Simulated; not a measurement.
## Molecular dynamics of C4H14N2Si (part 1 of 3)

The run: molecular dynamics of C4H14N2Si. Method and program: RKS PBE0-D4/STO-3G.

It belongs to a series of runs on one base structure; here: dynamics from the last frame of an earlier run. Figures and captions count atoms from 1; the log counts them from 0 in places.

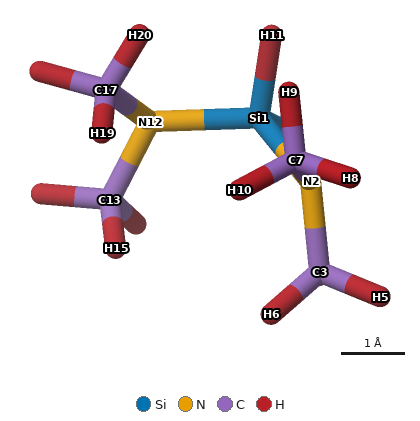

**Figure 1.** The starting structure (stick view, seen at a tilt; atoms are numbered from 1 in the order of the input).

**Summary**

- outcome: finished
- mean temperature over the second half: 978 K
- trajectory: 250 steps, 125 fs
- ensemble: nvt_nose_hoover
- temperature in the input: 1500.0 K
- time step: 0.5 fs
- potential energy (last step): −15039.0027 eV
- mean-field energy (last step): −15038.5946 eV
- largest force (length of the vector) (last step): 6.831 eV/Å
- hardware: 1 thread of Arm Neoverse V1, 24 GiB of memory available, shared host
- wall time: 27 min
- peak memory: 0.15 GiB

**Remarks**

So short a trajectory is not equilibrated. The temperature stays far from the 1500 K of the thermostat over the second half: the run isn't equilibrated.

**Input file**
```yaml
crystal:
  periodic: [false, false, false]
  atoms:
    - { symbol: Si, position_ang: [0.006568, -0.170002, -0.074214] }
    - { symbol: "N", position_ang: [-0.030525, -0.117415, 1.696727] }
    - { symbol: C, position_ang: [-1.284, -0.404542, 2.425524] }
    - { symbol: H, position_ang: [-1.820475, -1.073714, 1.716021] }
    - { symbol: H, position_ang: [-1.099456, -0.938475, 3.390502] }
    - { symbol: H, position_ang: [-1.931078, 0.470148, 2.711459] }
    - { symbol: C, position_ang: [0.786062, 0.943996, 2.323203] }
    - { symbol: H, position_ang: [1.111681, 0.60522, 3.306375] }
    - { symbol: H, position_ang: [1.669353, 1.084507, 1.69257] }
    - { symbol: H, position_ang: [0.263132, 1.928791, 2.44099] }
    - { symbol: H, position_ang: [1.426003, 0.045702, -0.334672] }
    - { symbol: "N", position_ang: [-0.687442, 1.180158, -0.949534] }
    - { symbol: C, position_ang: [-2.120814, 1.431477, -0.824516] }
    - { symbol: H, position_ang: [-2.729167, 0.480958, -1.056843] }
    - { symbol: H, position_ang: [-2.381724, 1.839637, 0.198835] }
    - { symbol: H, position_ang: [-2.483646, 2.228907, -1.50273] }
    - { symbol: C, position_ang: [0.035784, 2.517734, -0.752248] }
    - { symbol: H, position_ang: [-0.186442, 3.238497, -1.580838] }
    - { symbol: H, position_ang: [-0.206962, 3.069104, 0.151847] }
    - { symbol: H, position_ang: [1.064419, 2.263094, -0.814021] }
    - { symbol: H, position_ang: [-0.608218, -1.418484, -0.564958] }
basis:
  gaussian: { orbitals: STO-3G }
hamiltonian:
  xc: pbe0
  dispersion: d4
md:
  timestep: 0.5
  n_steps: 250
  ensemble: nvt_nose_hoover
  temperature: 1500.0
  initial_velocities: maxwell_boltzmann
  seed: 854918
  nose_hoover: { tau: 100.0, chain_length: 5 }
```

Run as:
```bash
dft run input.yaml --threads 1 --pin off --max-ram 2048MiB --backend cpu --events-out ev --progress --plain --runs-dir out
```

**Log**
```
Engine: dft, aarch64-unknown-linux-gnu
Functional definition: PBE0
  parameter a = 0.25
  parameter kappa = 0.804
  parameter beta = 0.06672455060314922
  exchange = (1 - a)*pbe_x(kappa = kappa, mu = beta*pi^2/3) + a*exact_x
  correlation = pbe_c(beta = beta)
791 factors; integrals over basis functions are off by at most 1.6e-5 eV
mean field evaluation 1: about -15039.5946 eV, gradient 2.4e1 eV
mean field evaluation 2: about -15040.0666 eV, gradient 2.1e1 eV
mean field evaluation 4: about -15041.3455 eV, gradient 3.7e-1 eV
mean field evaluation 8: about -15041.2639 eV, gradient 2.9e-2 eV
mean field -15041.26390200 eV, -552.7562530637 hartree, gradient 5.3e-5 eV, S^2 0.000000; 0 other end points of the search recorded, 0 dependent functions left out
the calculation of the forces begins
reference -15041.26392500 eV, -552.7562539088 hartree; 33, 33 occupied and 20, 20 virtual orbitals, 791 factors
md step     0: t =     0.00 fs  T =  1500.0 K  F+E_penalty+E_count = -15041.71091575 eV  E_kin = 3.683910 eV  conserved = -15038.02700578 eV  (22 SCF iters)
these checks for a lower state are left out or cut short: starts, cluster_reference, orbital_swaps, neighbouring_geometries, increment
791 factors; integrals over basis functions are off by at most 1.5e-5 eV
mean field evaluation 16: about -15041.1896 eV, gradient 7.9e-3 eV
mean field -15041.10070617 eV, -552.7502557274 hartree, gradient 1.8e-5 eV, S^2 0.000000; 0 other end points of the search recorded, 0 dependent functions left out
the calculation of the forces begins
reference -15041.10072915 eV, -552.7502565719 hartree; 33, 33 occupied and 20, 20 virtual orbitals, 791 factors
md step     1: t =     0.50 fs  T =  1435.1 K  F+E_penalty+E_count = -15041.54712424 eV  E_kin = 3.524597 eV  conserved = -15038.02252776 eV  (25 SCF iters, 3 dispersion substeps)
[... from here on the SCF iterations and repeated set-up lines of each step are left out, up to the last step ...]
md step     2: t =     1.00 fs  T =  1305.5 K  F+E_penalty+E_count = -15041.22309901 eV  E_kin = 3.206249 eV  conserved = -15038.01685968 eV  (25 SCF iters, 3 dispersion substeps)
md step     3: t =     1.50 fs  T =  1145.4 K  F+E_penalty+E_count = -15040.82435539 eV  E_kin = 2.812964 eV  conserved = -15038.01142855 eV  (25 SCF iters, 3 dispersion substeps)
md step     4: t =     2.00 fs  T =   988.7 K  F+E_penalty+E_count = -15040.43515851 eV  E_kin = 2.428090 eV  conserved = -15038.00716041 eV  (25 SCF iters, 3 dispersion substeps)
md step     5: t =     2.50 fs  T =   862.5 K  F+E_penalty+E_count = -15040.12264746 eV  E_kin = 2.118248 eV  conserved = -15038.00457688 eV  (24 SCF iters, 3 dispersion substeps)
md step     6: t =     3.00 fs  T =   783.5 K  F+E_penalty+E_count = -15039.92768686 eV  E_kin = 1.924115 eV  conserved = -15038.00386876 eV  (26 SCF iters, 3 dispersion substeps)
md step     7: t =     3.50 fs  T =   756.1 K  F+E_penalty+E_count = -15039.86139530 eV  E_kin = 1.856859 eV  conserved = -15038.00498978 eV  (26 SCF iters, 3 dispersion substeps)
md step     8: t =     4.00 fs  T =   773.2 K  F+E_penalty+E_count = -15039.90589483 eV  E_kin = 1.898840 eV  conserved = -15038.00771003 eV  (26 SCF iters, 3 dispersion substeps)
md step     9: t =     4.50 fs  T =   817.5 K  F+E_penalty+E_count = -15040.01841288 eV  E_kin = 2.007729 eV  conserved = -15038.01159593 eV  (26 SCF iters, 3 dispersion substeps)
md step    10: t =     5.00 fs  T =   865.0 K  F+E_penalty+E_count = -15040.13904729 eV  E_kin = 2.124368 eV  conserved = -15038.01591032 eV  (27 SCF iters, 3 dispersion substeps)
md step    11: t =     5.50 fs  T =   890.1 K  F+E_penalty+E_count = -15040.20372876 eV  E_kin = 2.185945 eV  conserved = -15038.01939331 eV  (27 SCF iters, 3 dispersion substeps)
md step    12: t =     6.00 fs  T =   874.2 K  F+E_penalty+E_count = -15040.16511409 eV  E_kin = 2.147003 eV  conserved = -15038.02014587 eV  (26 SCF iters, 3 dispersion substeps)
md step    13: t =     6.50 fs  T =   817.5 K  F+E_penalty+E_count = -15040.02154696 eV  E_kin = 2.007680 eV  conserved = -15038.01635249 eV  (26 SCF iters, 3 dispersion substeps)
md step    14: t =     7.00 fs  T =   747.4 K  F+E_penalty+E_count = -15039.84112150 eV  E_kin = 1.835566 eV  conserved = -15038.00850227 eV  (26 SCF iters, 3 dispersion substeps)
md step    15: t =     7.50 fs  T =   712.8 K  F+E_penalty+E_count = -15039.74847680 eV  E_kin = 1.750492 eV  conserved = -15038.00140696 eV  (27 SCF iters, 3 dispersion substeps)
md step    16: t =     8.00 fs  T =   754.5 K  F+E_penalty+E_count = -15039.85049815 eV  E_kin = 1.852972 eV  conserved = -15038.00147322 eV  (26 SCF iters, 3 dispersion substeps)
md step    17: t =     8.50 fs  T =   871.5 K  F+E_penalty+E_count = -15040.14517998 eV  E_kin = 2.140252 eV  conserved = -15038.00950598 eV  (23 SCF iters, 3 dispersion substeps)
md step    18: t =     9.00 fs  T =  1016.8 K  F+E_penalty+E_count = -15040.51120276 eV  E_kin = 2.497245 eV  conserved = -15038.01931829 eV  (26 SCF iters, 3 dispersion substeps)
md step    19: t =     9.50 fs  T =  1130.8 K  F+E_penalty+E_count = -15040.79561185 eV  E_kin = 2.777079 eV  conserved = -15038.02482538 eV  (26 SCF iters, 3 dispersion substeps)
md step    20: t =    10.00 fs  T =  1175.8 K  F+E_penalty+E_count = -15040.90496081 eV  E_kin = 2.887572 eV  conserved = -15038.02471796 eV  (27 SCF iters, 3 dispersion substeps)
md step    21: t =    10.50 fs  T =  1147.5 K  F+E_penalty+E_count = -15040.83079621 eV  E_kin = 2.818287 eV  conserved = -15038.02091420 eV  (26 SCF iters, 3 dispersion substeps)
md step    22: t =    11.00 fs  T =  1066.1 K  F+E_penalty+E_count = -15040.62467815 eV  E_kin = 2.618254 eV  conserved = -15038.01588766 eV  (26 SCF iters, 3 dispersion substeps)
md step    23: t =    11.50 fs  T =   960.9 K  F+E_penalty+E_count = -15040.36089730 eV  E_kin = 2.359892 eV  conserved = -15038.01147457 eV  (26 SCF iters, 3 dispersion substeps)
md step    24: t =    12.00 fs  T =   859.1 K  F+E_penalty+E_count = -15040.10719227 eV  E_kin = 2.110020 eV  conserved = -15038.00858429 eV  (26 SCF iters, 3 dispersion substeps)
md step    25: t =    12.50 fs  T =   779.5 K  F+E_penalty+E_count = -15039.90940583 eV  E_kin = 1.914437 eV  conserved = -15038.00727394 eV  (26 SCF iters, 3 dispersion substeps)
md step    26: t =    13.00 fs  T =   731.0 K  F+E_penalty+E_count = -15039.78931253 eV  E_kin = 1.795343 eV  conserved = -15038.00714277 eV  (27 SCF iters, 3 dispersion substeps)
md step    27: t =    13.50 fs  T =   715.1 K  F+E_penalty+E_count = -15039.74995665 eV  E_kin = 1.756198 eV  conserved = -15038.00780878 eV  (27 SCF iters, 3 dispersion substeps)
md step    28: t =    14.00 fs  T =   727.7 K  F+E_penalty+E_count = -15039.78138311 eV  E_kin = 1.787193 eV  conserved = -15038.00916198 eV  (26 SCF iters, 3 dispersion substeps)
md step    29: t =    14.50 fs  T =   760.4 K  F+E_penalty+E_count = -15039.86284479 eV  E_kin = 1.867533 eV  conserved = -15038.01128192 eV  (27 SCF iters, 3 dispersion substeps)
md step    30: t =    15.00 fs  T =   800.4 K  F+E_penalty+E_count = -15039.96267703 eV  E_kin = 1.965669 eV  conserved = -15038.01407330 eV  (27 SCF iters, 3 dispersion substeps)
md step    31: t =    15.50 fs  T =   831.7 K  F+E_penalty+E_count = -15040.04123366 eV  E_kin = 2.042709 eV  conserved = -15038.01678264 eV  (27 SCF iters, 3 dispersion substeps)
md step    32: t =    16.00 fs  T =   841.0 K  F+E_penalty+E_count = -15040.06365214 eV  E_kin = 2.065394 eV  conserved = -15038.01778537 eV  (27 SCF iters, 3 dispersion substeps)
md step    33: t =    16.50 fs  T =   826.4 K  F+E_penalty+E_count = -15040.02406660 eV  E_kin = 2.029488 eV  conserved = -15038.01541670 eV  (27 SCF iters, 3 dispersion substeps)
md step    34: t =    17.00 fs  T =   806.0 K  F+E_penalty+E_count = -15039.96745975 eV  E_kin = 1.979581 eV  conserved = -15038.01004658 eV  (27 SCF iters, 3 dispersion substeps)
md step    35: t =    17.50 fs  T =   813.4 K  F+E_penalty+E_count = -15039.97955960 eV  E_kin = 1.997618 eV  conserved = -15038.00547638 eV  (23 SCF iters, 3 dispersion substeps)
md step    36: t =    18.00 fs  T =   874.3 K  F+E_penalty+E_count = -15040.12876462 eV  E_kin = 2.147346 eV  conserved = -15038.00642552 eV  (27 SCF iters, 3 dispersion substeps)
md step    37: t =    18.50 fs  T =   982.4 K  F+E_penalty+E_count = -15040.39920353 eV  E_kin = 2.412640 eV  conserved = -15038.01323831 eV  (27 SCF iters, 3 dispersion substeps)
md step    38: t =    19.00 fs  T =  1097.2 K  F+E_penalty+E_count = -15040.68701088 eV  E_kin = 2.694551 eV  conserved = -15038.02104819 eV  (26 SCF iters, 3 dispersion substeps)
md step    39: t =    19.50 fs  T =  1170.9 K  F+E_penalty+E_count = -15040.86999844 eV  E_kin = 2.875718 eV  conserved = -15038.02499566 eV  (26 SCF iters, 3 dispersion substeps)
md step    40: t =    20.00 fs  T =  1176.4 K  F+E_penalty+E_count = -15040.88017758 eV  E_kin = 2.889156 eV  conserved = -15038.02397188 eV  (26 SCF iters, 3 dispersion substeps)
md step    41: t =    20.50 fs  T =  1115.6 K  F+E_penalty+E_count = -15040.72441239 eV  E_kin = 2.739879 eV  conserved = -15038.01969926 eV  (26 SCF iters, 3 dispersion substeps)
md step    42: t =    21.00 fs  T =  1011.5 K  F+E_penalty+E_count = -15040.46151942 eV  E_kin = 2.484211 eV  conserved = -15038.01456669 eV  (26 SCF iters, 3 dispersion substeps)
md step    43: t =    21.50 fs  T =   894.0 K  F+E_penalty+E_count = -15040.16665397 eV  E_kin = 2.195505 eV  conserved = -15038.01032024 eV  (27 SCF iters, 3 dispersion substeps)
md step    44: t =    22.00 fs  T =   788.8 K  F+E_penalty+E_count = -15039.90397567 eV  E_kin = 1.937278 eV  conserved = -15038.00760203 eV  (27 SCF iters, 3 dispersion substeps)
md step    45: t =    22.50 fs  T =   713.3 K  F+E_penalty+E_count = -15039.71544671 eV  E_kin = 1.751726 eV  conserved = -15038.00621673 eV  (27 SCF iters, 3 dispersion substeps)
md step    46: t =    23.00 fs  T =   676.1 K  F+E_penalty+E_count = -15039.62233643 eV  E_kin = 1.660528 eV  conserved = -15038.00582364 eV  (25 SCF iters, 3 dispersion substeps)
md step    47: t =    23.50 fs  T =   679.5 K  F+E_penalty+E_count = -15039.62973289 eV  E_kin = 1.668879 eV  conserved = -15038.00639801 eV  (25 SCF iters, 3 dispersion substeps)
md step    48: t =    24.00 fs  T =   719.2 K  F+E_penalty+E_count = -15039.72721307 eV  E_kin = 1.766211 eV  conserved = -15038.00817251 eV  (25 SCF iters, 3 dispersion substeps)
md step    49: t =    24.50 fs  T =   783.4 K  F+E_penalty+E_count = -15039.88621769 eV  E_kin = 1.923940 eV  conserved = -15038.01124434 eV  (25 SCF iters, 3 dispersion substeps)
md step    50: t =    25.00 fs  T =   853.3 K  F+E_penalty+E_count = -15040.05979771 eV  E_kin = 2.095635 eV  conserved = -15038.01513663 eV  (26 SCF iters, 3 dispersion substeps)
md step    51: t =    25.50 fs  T =   906.3 K  F+E_penalty+E_count = -15040.19121242 eV  E_kin = 2.225850 eV  conserved = -15038.01854292 eV  (26 SCF iters, 3 dispersion substeps)
md step    52: t =    26.00 fs  T =   924.5 K  F+E_penalty+E_count = -15040.23461290 eV  E_kin = 2.270548 eV  conserved = -15038.01958934 eV  (26 SCF iters, 3 dispersion substeps)
md step    53: t =    26.50 fs  T =   905.5 K  F+E_penalty+E_count = -15040.18279187 eV  E_kin = 2.223792 eV  conserved = -15038.01691166 eV  (22 SCF iters, 3 dispersion substeps)
md step    54: t =    27.00 fs  T =   869.0 K  F+E_penalty+E_count = -15040.08521955 eV  E_kin = 2.134275 eV  conserved = -15038.01121751 eV  (26 SCF iters, 3 dispersion substeps)
md step    55: t =    27.50 fs  T =   851.3 K  F+E_penalty+E_count = -15040.03411751 eV  E_kin = 2.090814 eV  conserved = -15038.00591276 eV  (26 SCF iters, 3 dispersion substeps)
md step    56: t =    28.00 fs  T =   884.2 K  F+E_penalty+E_count = -15040.11179779 eV  E_kin = 2.171570 eV  conserved = -15038.00524231 eV  (25 SCF iters, 3 dispersion substeps)
md step    57: t =    28.50 fs  T =   971.5 K  F+E_penalty+E_count = -15040.32879200 eV  E_kin = 2.386001 eV  conserved = -15038.01042629 eV  (25 SCF iters, 3 dispersion substeps)
md step    58: t =    29.00 fs  T =  1083.1 K  F+E_penalty+E_count = -15040.60733748 eV  E_kin = 2.659965 eV  conserved = -15038.01795725 eV  (26 SCF iters, 3 dispersion substeps)
md step    59: t =    29.50 fs  T =  1173.8 K  F+E_penalty+E_count = -15040.83197548 eV  E_kin = 2.882806 eV  conserved = -15038.02303617 eV  (26 SCF iters, 3 dispersion substeps)
md step    60: t =    30.00 fs  T =  1210.7 K  F+E_penalty+E_count = -15040.91988820 eV  E_kin = 2.973509 eV  conserved = -15038.02374988 eV  (26 SCF iters, 3 dispersion substeps)
md step    61: t =    30.50 fs  T =  1185.4 K  F+E_penalty+E_count = -15040.85177797 eV  E_kin = 2.911357 eV  conserved = -15038.02134609 eV  (26 SCF iters, 3 dispersion substeps)
md step    62: t =    31.00 fs  T =  1108.9 K  F+E_penalty+E_count = -15040.65688708 eV  E_kin = 2.723374 eV  conserved = -15038.01787501 eV  (26 SCF iters, 3 dispersion substeps)
md step    63: t =    31.50 fs  T =  1000.3 K  F+E_penalty+E_count = -15040.38369644 eV  E_kin = 2.456728 eV  conserved = -15038.01452732 eV  (26 SCF iters, 3 dispersion substeps)
md step    64: t =    32.00 fs  T =   879.6 K  F+E_penalty+E_count = -15040.08137799 eV  E_kin = 2.160342 eV  conserved = -15038.01148595 eV  (25 SCF iters, 3 dispersion substeps)
md step    65: t =    32.50 fs  T =   765.5 K  F+E_penalty+E_count = -15039.79555293 eV  E_kin = 1.879919 eV  conserved = -15038.00865831 eV  (25 SCF iters, 3 dispersion substeps)
md step    66: t =    33.00 fs  T =   674.9 K  F+E_penalty+E_count = -15039.56854262 eV  E_kin = 1.657569 eV  conserved = -15038.00629756 eV  (25 SCF iters, 3 dispersion substeps)
md step    67: t =    33.50 fs  T =   622.0 K  F+E_penalty+E_count = -15039.43521083 eV  E_kin = 1.527632 eV  conserved = -15038.00501935 eV  (25 SCF iters, 3 dispersion substeps)
md step    68: t =    34.00 fs  T =   614.0 K  F+E_penalty+E_count = -15039.41378953 eV  E_kin = 1.507855 eV  conserved = -15038.00544023 eV  (25 SCF iters, 3 dispersion substeps)
md step    69: t =    34.50 fs  T =   647.7 K  F+E_penalty+E_count = -15039.49686279 eV  E_kin = 1.590731 eV  conserved = -15038.00779290 eV  (24 SCF iters, 3 dispersion substeps)
md step    70: t =    35.00 fs  T =   708.8 K  F+E_penalty+E_count = -15039.64845664 eV  E_kin = 1.740846 eV  conserved = -15038.01163921 eV  (25 SCF iters, 3 dispersion substeps)
md step    71: t =    35.50 fs  T =   774.7 K  F+E_penalty+E_count = -15039.81162422 eV  E_kin = 1.902546 eV  conserved = -15038.01574722 eV  (23 SCF iters, 3 dispersion substeps)
md step    72: t =    36.00 fs  T =   822.2 K  F+E_penalty+E_count = -15039.92798273 eV  E_kin = 2.019211 eV  conserved = -15038.01833299 eV  (25 SCF iters, 3 dispersion substeps)
md step    73: t =    36.50 fs  T =   838.5 K  F+E_penalty+E_count = -15039.96468092 eV  E_kin = 2.059391 eV  conserved = -15038.01791006 eV  (25 SCF iters, 3 dispersion substeps)
md step    74: t =    37.00 fs  T =   829.2 K  F+E_penalty+E_count = -15039.93537409 eV  E_kin = 2.036564 eV  conserved = -15038.01455023 eV  (25 SCF iters, 3 dispersion substeps)
md step    75: t =    37.50 fs  T =   816.5 K  F+E_penalty+E_count = -15039.89691655 eV  E_kin = 2.005265 eV  conserved = -15038.01051841 eV  (26 SCF iters, 3 dispersion substeps)
md step    76: t =    38.00 fs  T =   825.4 K  F+E_penalty+E_count = -15039.91405596 eV  E_kin = 2.027048 eV  conserved = -15038.00904458 eV  (26 SCF iters, 3 dispersion substeps)
md step    77: t =    38.50 fs  T =   865.5 K  F+E_penalty+E_count = -15040.01181780 eV  E_kin = 2.125720 eV  conserved = -15038.01144914 eV  (25 SCF iters, 3 dispersion substeps)
md step    78: t =    39.00 fs  T =   924.3 K  F+E_penalty+E_count = -15040.15667967 eV  E_kin = 2.270012 eV  conserved = -15038.01557736 eV  (25 SCF iters, 3 dispersion substeps)
md step    79: t =    39.50 fs  T =   977.9 K  F+E_penalty+E_count = -15040.28702811 eV  E_kin = 2.401660 eV  conserved = -15038.01810943 eV  (25 SCF iters, 3 dispersion substeps)
md step    80: t =    40.00 fs  T =  1009.5 K  F+E_penalty+E_count = -15040.36045472 eV  E_kin = 2.479194 eV  conserved = -15038.01805182 eV  (25 SCF iters, 3 dispersion substeps)
md step    81: t =    40.50 fs  T =  1015.6 K  F+E_penalty+E_count = -15040.37014847 eV  E_kin = 2.494232 eV  conserved = -15038.01687949 eV  (25 SCF iters, 3 dispersion substeps)
md step    82: t =    41.00 fs  T =   999.8 K  F+E_penalty+E_count = -15040.32643043 eV  E_kin = 2.455501 eV  conserved = -15038.01608891 eV  (24 SCF iters, 3 dispersion substeps)
md step    83: t =    41.50 fs  T =   965.0 K  F+E_penalty+E_count = -15040.23622114 eV  E_kin = 2.369878 eV  conserved = -15038.01563860 eV  (24 SCF iters, 3 dispersion substeps)
md step    84: t =    42.00 fs  T =   912.8 K  F+E_penalty+E_count = -15040.10299195 eV  E_kin = 2.241699 eV  conserved = -15038.01458608 eV  (24 SCF iters, 3 dispersion substeps)
md step    85: t =    42.50 fs  T =   848.8 K  F+E_penalty+E_count = -15039.93981023 eV  E_kin = 2.084481 eV  conserved = -15038.01241868 eV  (25 SCF iters, 3 dispersion substeps)
md step    86: t =    43.00 fs  T =   784.9 K  F+E_penalty+E_count = -15039.77667853 eV  E_kin = 1.927727 eV  conserved = -15038.00960951 eV  (25 SCF iters, 3 dispersion substeps)
md step    87: t =    43.50 fs  T =   737.2 K  F+E_penalty+E_count = -15039.65378676 eV  E_kin = 1.810612 eV  conserved = -15038.00720519 eV  (25 SCF iters, 3 dispersion substeps)
md step    88: t =    44.00 fs  T =   719.5 K  F+E_penalty+E_count = -15039.60600676 eV  E_kin = 1.767141 eV  conserved = -15038.00617292 eV  (25 SCF iters, 3 dispersion substeps)
md step    89: t =    44.50 fs  T =   737.8 K  F+E_penalty+E_count = -15039.64824405 eV  E_kin = 1.811910 eV  conserved = -15038.00696822 eV  (25 SCF iters, 3 dispersion substeps)
md step    90: t =    45.00 fs  T =   787.2 K  F+E_penalty+E_count = -15039.76851107 eV  E_kin = 1.933316 eV  conserved = -15038.00936132 eV  (24 SCF iters, 3 dispersion substeps)
md step    91: t =    45.50 fs  T =   853.9 K  F+E_penalty+E_count = -15039.93163971 eV  E_kin = 2.097197 eV  conserved = -15038.01246197 eV  (25 SCF iters, 3 dispersion substeps)
md step    92: t =    46.00 fs  T =   920.4 K  F+E_penalty+E_count = -15040.09311527 eV  E_kin = 2.260356 eV  conserved = -15038.01499448 eV  (25 SCF iters, 3 dispersion substeps)
md step    93: t =    46.50 fs  T =   972.9 K  F+E_penalty+E_count = -15040.21837378 eV  E_kin = 2.389268 eV  conserved = -15038.01588864 eV  (25 SCF iters, 3 dispersion substeps)
```
